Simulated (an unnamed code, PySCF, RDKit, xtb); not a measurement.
# Which structure has the formula AlSiH4ClOF+?

Given the formula AlSiH4ClOF+ (charge +1) and nothing else, which arrangement of the atoms is the most stable in the gas at 298.15 K, and what are its properties?

The funnel: GFN2-xTB relaxations, single points with a density functional, relaxations at B3LYP/6-31G*, harmonic vibrations, and a last energy at a higher level. All values are calculated.

## 1. Drawing up candidates

A program enumerates the bonding patterns with one Lewis structure each (two rings at most, one unusual centre or charged pair), with their diastereomers. O–O, O–halogen and N–halogen bonds and N–N–N chains are not drawn. That gives 22 candidates.

c009 [F][Al]([Cl])[OH+][SiH3]; c011 [F][AlH][OH+][SiH2]Cl; c087 [F][Al@H-]([Cl])[OH+][SiH2+]; c112 [OH2+][Al@-]([F])([SiH2+])[Cl]; c185 [OH2+][Al@H-]([F])[SiH+]Cl; c236 [OH2+][SiH2][Al]([F])[Cl]; c251 [OH2+][Si@H](Cl)[AlH][F]; c282 [OH2+][Si@](F)([AlH2])Cl; c326 F[SiH+][OH+][AlH2-][Cl]; c344 [OH2+][AlH][Si@H](F)Cl; c412 [OH2+][Si+](F)[AlH2-][Cl]; c454 [OH2+][Al]([F])[SiH2]Cl; c554 [F][AlH2-][OH+][SiH+]Cl; c746 [OH2+][AlH2-][Si+](F)Cl; c762 [OH2+][Si+](Cl)[AlH2-][F]; c770 F[Si+](Cl)[OH+][AlH3-]; c776 [OH2+][SiH+][Al@H-]([F])[Cl]; c830 F[Si@H](Cl)[OH+][AlH2]; c853 [OH2+][Al@H-]([Cl])[SiH+]F; c889 F[SiH2][OH+][AlH][Cl]; c923 [OH2+][Al]([Cl])[SiH2]F; c981 [OH2+][Si@H](F)[AlH][Cl].

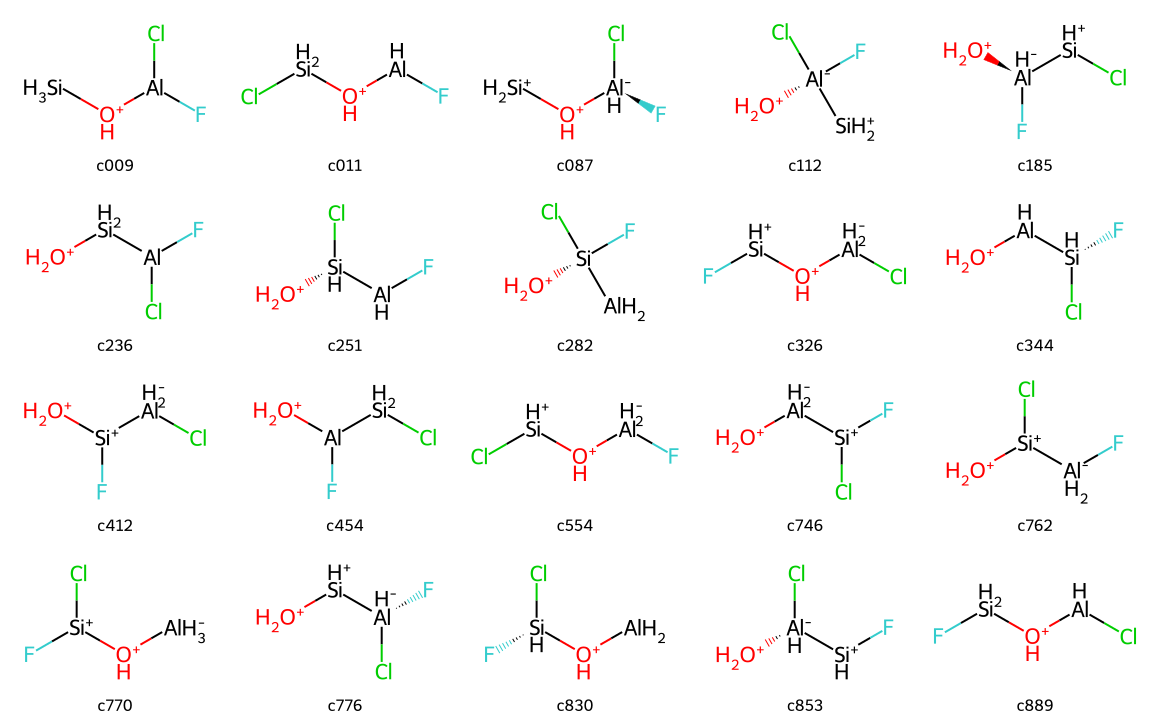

Structural formulas of the candidates (the first 20).

Candidates are built by distance geometry, with a force field where one applies, in up to four conformers (letters a to d). 14 starts with atoms placed at random are added, to find patterns that the rules miss.

## 2. First filter: tight binding

All 63 starts are relaxed the same way. One of them, c870 (atoms placed at random), in full:

Input file start.xyz:

```xyz
9
c870
Al     0.694010     0.914980     0.076420
Cl     1.389380     0.004800     1.715400
F     -0.227200    -0.124010     2.102000
O      0.833890    -0.090150    -2.378540
Si    -1.590310     0.074690    -0.667960
H      1.970360    -0.735610     0.199060
H      0.407040     0.041170    -1.034390
H      1.547550     1.578170    -0.699290
H      0.745940     1.762610    -1.490710
```

Run with:

```sh
$ xtb start.xyz --gfn 2 --opt --chrg 1
```

The program printed (excerpt; [...] marks lines left out):

```text
* xtb version 6.7.1
[...]
          :  # basis functions                  42          :
[...]
          :  # electrons                        30          :
[...]
          :  Hamiltonian                  GFN2-xTB          :
[...]
          :  net charge                          1          :
          :  unpaired electrons                  0          :
[...]
   *** convergence criteria satisfied after 28 iterations ***
[...]
   *** GEOMETRY OPTIMIZATION CONVERGED AFTER 54 ITERATIONS ***
[...]
   *** convergence criteria satisfied after 3 iterations ***
[...]
         ::                     SUMMARY                     ::
         :::::::::::::::::::::::::::::::::::::::::::::::::::::
         :: total energy             -17.853840778816 Eh    ::
         :: gradient norm              0.000664688202 Eh/a0 ::
         :: HOMO-LUMO gap              0.965558394138 eV    ::
         ::.................................................::
         :: SCC energy               -17.915310951582 Eh    ::
         :: -> isotropic ES            0.149204924132 Eh    ::
         :: -> anisotropic ES         -0.008615972604 Eh    ::
         :: -> anisotropic XC         -0.026950189314 Eh    ::
         :: -> dispersion             -0.005546325121 Eh    ::
         :: repulsion energy           0.061470172766 Eh    ::
         :: add. restraining           0.000000000000 Eh    ::
         :: total charge               1.000000000000 e     ::
         :::::::::::::::::::::::::::::::::::::::::::::::::::::
[...]
        15        2.0000           -0.4829911             -13.1429 (HOMO)
        16                         -0.4475074             -12.1773 (LUMO)
[...]
          | TOTAL ENERGY              -17.853840778816 Eh   |
          | GRADIENT NORM               0.000664688202 Eh/α |
          | HOMO-LUMO GAP               0.965558394138 eV   |
           -------------------------------------------------
[...]
```

## 3. The minima found

63 of the 63 relaxations converged; 7 ended on a minimum already found. 56 distinct structures remain, the lowest 22 here:

| label | start | SMILES after | spin | energy (kcal/mol) | note |
| --- | --- | --- | --- | --- | --- |
| c087a | drawn | [F][Al]([Cl])[OH+][SiH3] | singlet | 0.0 | bonds changed |
| c009a | drawn | [F][Al]([Cl])[OH+][SiH3] | singlet | 0.3 |  |
| c011b | drawn | [F][AlH]1[OH][SiH2][Cl]1 ‡ | singlet | 0.4 | bonds changed |
| c087b | drawn | [Cl][AlH]1[OH][SiH2][F]1 ‡ | singlet | 3.8 | bonds changed |
| c889c | drawn | F[SiH2][OH+][AlH][Cl] | singlet | 4.5 |  |
| c326b | drawn | F[SiH2][OH+][AlH][Cl] | singlet | 4.5 | bonds changed |
| c889a | drawn | F[SiH2][OH+][AlH][Cl] | singlet | 4.6 |  |
| c480 | random | [OH][SiH2][F][AlH][Cl] ‡ | singlet | 6.2 |  |
| c011c | drawn | [F][AlH][OH+][SiH2]Cl | singlet | 9.1 |  |
| c554a | drawn | [F][AlH][OH+][SiH2]Cl | singlet | 10.2 | bonds changed |
| c011a | drawn | [F][AlH][OH+][SiH2]Cl | singlet | 10.7 |  |
| c830b | drawn | [F][SiH]1[OH][AlH2][Cl]1 ‡ | singlet | 26.9 | bonds changed |
| c112a | drawn | [OH2][Al]([F])([SiH2])[Cl] ‡ | singlet | 27.2 |  |
| c161 | random | [F][AlH]([ClH])[O][Si].[H][H] ‡ | singlet | 27.5 | fell apart |
| c179 | random | [F][AlH]1([ClH])[OH][SiH]1 ‡ | singlet | 30.5 |  |
| c830c | drawn | [Cl][SiH]1[OH][AlH2][F]1 ‡ | singlet | 31.1 | bonds changed |
| c185c | drawn | [OH2][AlH]1([F])[SiH][Cl]1 ‡ | singlet | 31.7 | bonds changed |
| c185a | drawn | [OH2][AlH]([F])[SiH][Cl] ‡ | singlet | 32.1 |  |
| c251a | drawn | [OH2][AlH]([F])[SiH][Cl] ‡ | singlet | 32.2 | bonds changed |
| c319 | random | [OH][Al]([F])([SiH2])[ClH] ‡ | singlet | 32.5 |  |
| c554c | drawn | [F][AlH2][OH][SiH][Cl] ‡ | singlet | 32.5 |  |
| c776a | drawn | [OH][SiH][AlH]([F])[ClH] ‡ | singlet | 32.7 | bonds changed |

‡ marks the bonded skeleton alone, with all bonds drawn single: no Lewis structure was assigned that passes a check against the bond lengths.

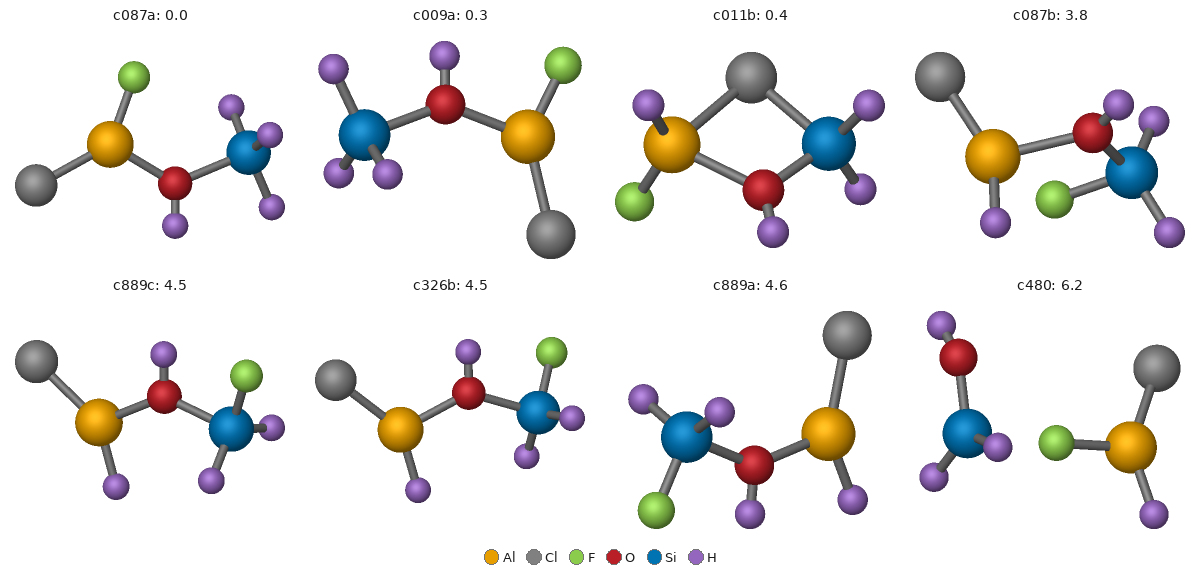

The 8 lowest minima that did not fall apart, with their GFN2-xTB energies in kcal/mol.

## 4. Single points on the low minima

A choice of the minima (the low ones first, few conformers of a pattern, up to a cap) and the lowest that fell apart get a single point at r2SCAN-D4/def2-SVP on the tight-binding geometry, and one at HF/STO-3G for comparison. The lowest singlets are also tried as triplets at the same geometry (label ending in t). Within 30 kcal/mol but not screened, among others: c326b, c889a, c011a. The first, c087a:

Input file input.yaml:

```yaml
crystal:
  periodic: [false, false, false]
  atoms:
    - {symbol: Al, position_ang: [-0.492882, 1.399306, -1.133904]}
    - {symbol: Cl, position_ang: [-0.593785, 3.370371, -1.370959]}
    - {symbol: F, position_ang: [-0.727309, 0.057639, -2.032381]}
    - {symbol: O, position_ang: [-0.021445, 0.661909, 0.424261]}
    - {symbol: Si, position_ang: [0.114711, -1.168424, 0.843527]}
    - {symbol: H, position_ang: [-1.132395, -1.669871, 0.279976]}
    - {symbol: H, position_ang: [0.218601, 1.223370, 1.170546]}
    - {symbol: H, position_ang: [0.169280, -0.979031, 2.293093]}
    - {symbol: H, position_ang: [1.368489, -1.494213, 0.173189]}
basis:
  gaussian:
    orbitals: def2-SVP
total_charge: 1
magnetization:
  spin_polarized: false
hamiltonian:
  xc: r2scan
  dispersion: d4
scf:
  lower_state_search: "off"
output:
  orbitals: {seedname: orbitals}
```

Run with:

```sh
$ dft run input.yaml --threads 1 --pin off --max-ram 2610MiB --events-out events.jsonl --progress --plain --runs-dir runs
```

The program printed (excerpt; [...] marks lines left out):

```text
Warning: RAYON_NUM_THREADS=1 ignored (pool sized by the plan → 1); use --threads N
Functional definition: r2SCAN
  name "r2SCAN"
[...]
1107 factors; their error is unknown
[...]
mean field -31807.77254094 eV, -1168.9140807971 hartree, gradient 1.4e-6 eV, S^2 0.000000; 0 other end points of the search recorded, 0 dependent functions left out
reference -31807.77255285 eV, -1168.9140812347 hartree; 32, 32 occupied and 70, 70 virtual orbitals, 1107 factors
Total energy: -31807.81751549 eV, -1168.9157335810 hartree
Checks for a lower state left out: stability, starts, cluster_reference, orbital_swaps, neighbouring_geometries, increment
```

Wall time 7.8 s (1 thread of Intel Xeon at 2.50GHz (Skylake/Cascade Lake), shared host).

Relative energies in kcal/mol, each column from its lowest structure that stays in one piece:

| label | SMILES | spin | GFN2-xTB | HF/STO-3G | r2SCAN-D4/def2-SVP |
| --- | --- | --- | --- | --- | --- |
| c087a | [F][Al]([Cl])[OH+][SiH3] | singlet | 0.0 | 2.1 | 0.0 |
| c009a | [F][Al]([Cl])[OH+][SiH3] | singlet | 0.3 | 0.0 | 1.2 |
| c087b | [Cl][AlH]1[OH][SiH2][F]1 ‡ | singlet | 3.8 | 5.5 | 7.8 |
| c889c | F[SiH2][OH+][AlH][Cl] | singlet | 4.5 | 14.1 | 11.6 |
| c011b | [F][AlH]1[OH][SiH2][Cl]1 ‡ | singlet | 0.4 | 15.0 | 11.9 |
| c554a | [F][AlH][OH+][SiH2]Cl | singlet | 10.2 | 27.8 | 16.4 |
| c011c | [F][AlH][OH+][SiH2]Cl | singlet | 9.1 | 37.8 | 20.2 |
| c480 | [OH][SiH2][F][AlH][Cl] ‡ | singlet | 6.2 | 59.8 | 26.5 |
| c830b | [F][SiH]1[OH][AlH2][Cl]1 ‡ | singlet | 26.9 | 34.8 | 26.7 |
| c112a | [OH2][Al]([F])([SiH2])[Cl] ‡ | singlet | 27.2 | 48.2 | 39.2 |
| c161 | [F][AlH]([ClH])[O][Si].[H][H] ‡ | singlet | 27.5 | 109.7 | 73.3 |
| c087at | [F][Al]([Cl])[OH+][SiH3] | triplet | – | – | 152.1 |
| c087bt | [Cl][AlH]1[OH][SiH2][F]1 ‡ | triplet | – | – | 160.6 |

‡ marks the bonded skeleton alone, with all bonds drawn single: no Lewis structure was assigned that passes a check against the bond lengths.

Measured from c087a, GFN2-xTB misplaces c480 by 20 kcal/mol against r2SCAN-D4/def2-SVP, so minima dropped on its energies alone could hide the lowest isomer.

## 5. A second chance for lost patterns

Some ordinary bonding patterns rearranged or fell apart under GFN2-xTB. Their starts are relaxed at r2SCAN-D4/def2-SVP instead (label ending in r). The first, c251ar:

Input file input.yaml:

```yaml
crystal:
  periodic: [false, false, false]
  atoms:
    - {symbol: Al, position_ang: [-1.423863, -1.099352, 0.430253]}
    - {symbol: Cl, position_ang: [1.780922, -0.876135, -1.309770]}
    - {symbol: F, position_ang: [-2.662770, -0.443831, 1.523544]}
    - {symbol: O, position_ang: [0.178351, 1.689309, -0.584330]}
    - {symbol: Si, position_ang: [0.578104, 0.130909, 0.048708]}
    - {symbol: H, position_ang: [1.080267, 2.153650, -0.648384]}
    - {symbol: H, position_ang: [-0.281203, 2.135795, 0.151964]}
    - {symbol: H, position_ang: [1.292627, 0.286548, 1.311119]}
    - {symbol: H, position_ang: [-1.613385, -2.486403, -0.339655]}
basis:
  gaussian:
    orbitals: def2-SVP
total_charge: 1
hamiltonian:
  xc: {name: r2SCAN}
  dispersion: d4
scf:
  lower_state_search: "off"
relax:
  f_tol: 0.01
output: {orbitals: {seedname: orbitals}}
```

Run with:

```sh
$ dft run input.yaml --threads 1 --pin off --max-ram 2610MiB --events-out events.jsonl --progress --plain --runs-dir runs
```

The program printed (excerpt; [...] marks lines left out):

```text
Warning: RAYON_NUM_THREADS=1 ignored (pool sized by the plan → 1); use --threads N
[...]
Functional definition: r2SCAN
  name "r2SCAN"
[...]
1107 factors; their error is unknown
[...]
mean field -31804.55210104 eV, -1168.7957318133 hartree, gradient 3.0e-6 eV, S^2 0.000000; 0 other end points of the search recorded, 0 dependent functions left out
[...]
reference -31804.55211301 eV, -1168.7957322533 hartree; 32, 32 occupied and 70, 70 virtual orbitals, 1107 factors
[...]
Atom 5 at     0.570453     2.353359    -0.149302 Å, force    -0.001489     0.000471     0.000078 eV/Å
Atom 6 at    -0.841477     1.485526    -0.058131 Å, force    -0.000676     0.001367    -0.001447 eV/Å
Atom 7 at     1.924925     0.046905     1.248514 Å, force     0.000938     0.000700    -0.003450 eV/Å
Atom 8 at    -2.108585    -2.508530     0.535946 Å, force    -0.001511    -0.000750     0.000853 eV/Å
Dipole moment:    -0.163698     0.362579     0.500801 e Å
Checks for a lower state left out: stability, starts, cluster_reference, orbital_swaps, neighbouring_geometries, increment
```

Wall time 4 min (1 thread of Intel Xeon at 2.50GHz (Skylake/Cascade Lake), shared host).

Energies at r2SCAN-D4/def2-SVP after that relaxation, from the lowest structure of the screen (which was not relaxed at this level):

| label | SMILES | spin | energy (kcal/mol) |
| --- | --- | --- | --- |
| c251ar | [OH2+][Si@H](Cl)[AlH][F] | singlet | 41.5 |
| c282ar | [OH2+][Si@](F)([AlH2])Cl | singlet | 58.4 |
| c344ar | [OH2+][AlH][Si@H](F)Cl | singlet | 40.6 |

## 6. Relaxing the best candidates

6 candidates are relaxed at B3LYP/6-31G* (chosen among the lowest in one piece). The first, c087a:

Input file input.yaml:

```yaml
crystal:
  periodic: [false, false, false]
  atoms:
    - {symbol: Al, position_ang: [-0.492882, 1.399306, -1.133904]}
    - {symbol: Cl, position_ang: [-0.593785, 3.370371, -1.370959]}
    - {symbol: F, position_ang: [-0.727309, 0.057639, -2.032381]}
    - {symbol: O, position_ang: [-0.021445, 0.661909, 0.424261]}
    - {symbol: Si, position_ang: [0.114711, -1.168424, 0.843527]}
    - {symbol: H, position_ang: [-1.132395, -1.669871, 0.279976]}
    - {symbol: H, position_ang: [0.218601, 1.223370, 1.170546]}
    - {symbol: H, position_ang: [0.169280, -0.979031, 2.293093]}
    - {symbol: H, position_ang: [1.368489, -1.494213, 0.173189]}
basis:
  gaussian:
    orbitals: 6-31G_st_-spherical.json
scf:
  lower_state_search: "off"
hamiltonian:
  xc: {name: B3LYP}
total_charge: 1
relax:
  f_tol: 0.003
```

The basis set 6-31G* is read from a file made from the Basis Set Exchange's data (not shown).

Run with:

```sh
$ dft run input.yaml --threads 1 --pin off --max-ram 2610MiB --events-out events.jsonl --progress --plain --runs-dir runs
```

The program printed (excerpt; [...] marks lines left out):

```text
Warning: RAYON_NUM_THREADS=1 ignored (pool sized by the plan → 1); use --threads N
[...]
Functional definition: B3LYP
  name "B3LYP"
[...]
941 factors; integrals over basis functions are off by at most 7.5e-4 eV
[...]
mean field -31823.97661377 eV, -1169.5095694899 hartree, gradient 2.1e-6 eV, S^2 0.000000; 0 other end points of the search recorded, 0 dependent functions left out
[...]
Atom 5 at    -1.193416    -1.697976     0.502347 Å, force    -0.000105    -0.000055    -0.000028 eV/Å
Atom 6 at     0.022578     1.271297     1.190994 Å, force    -0.000098    -0.000662    -0.000290 eV/Å
Atom 7 at     0.371312    -1.015543     2.312506 Å, force     0.000076    -0.000010     0.000135 eV/Å
Atom 8 at     1.243334    -1.550044     0.044324 Å, force     0.000079     0.000040    -0.000137 eV/Å
Dipole moment:     0.201205    -0.427611     0.925109 e Å
Checks for a lower state left out: stability, starts, cluster_reference, orbital_swaps, neighbouring_geometries, increment
```

Run time: 2.3 min. Hardware: 1 thread of Intel Xeon at 2.50GHz (Skylake/Cascade Lake), shared host.

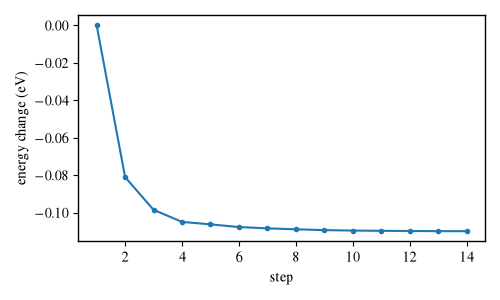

Energy along the run, all evaluated steps.

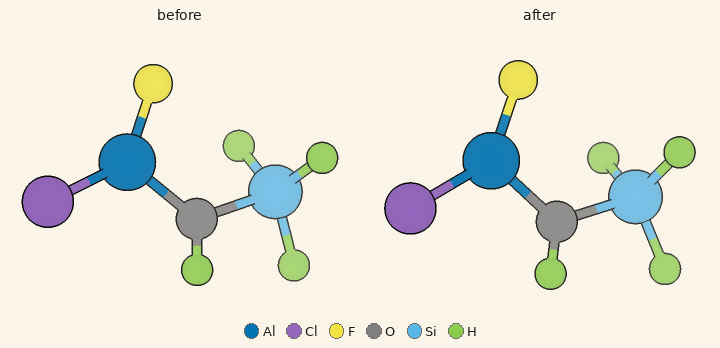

Before and after, at one scale.

After the run. Bond lengths: Al1–Cl2 2.038 Å, Al1–F3 1.629 Å, Al1–O4 1.826 Å, O4–Si5 1.837 Å, Si5–H6 1.470 Å, O4–H7 0.978 Å, Si5–H8 1.472 Å, Si5–H9 1.470 Å. Some angles: Cl2–Al1–F3 139.2°, Cl2–Al1–O4 116.2°, F3–Al1–O4 104.6°, Al1–O4–Si5 127.4°, Al1–O4–H7 118.2°, Si5–O4–H7 114.4°, O4–Si5–H6 103.5°, O4–Si5–H8 100.6°, O4–Si5–H9 103.5°, H6–Si5–H8 115.5°.

(Part 1 of 3 ends here.)
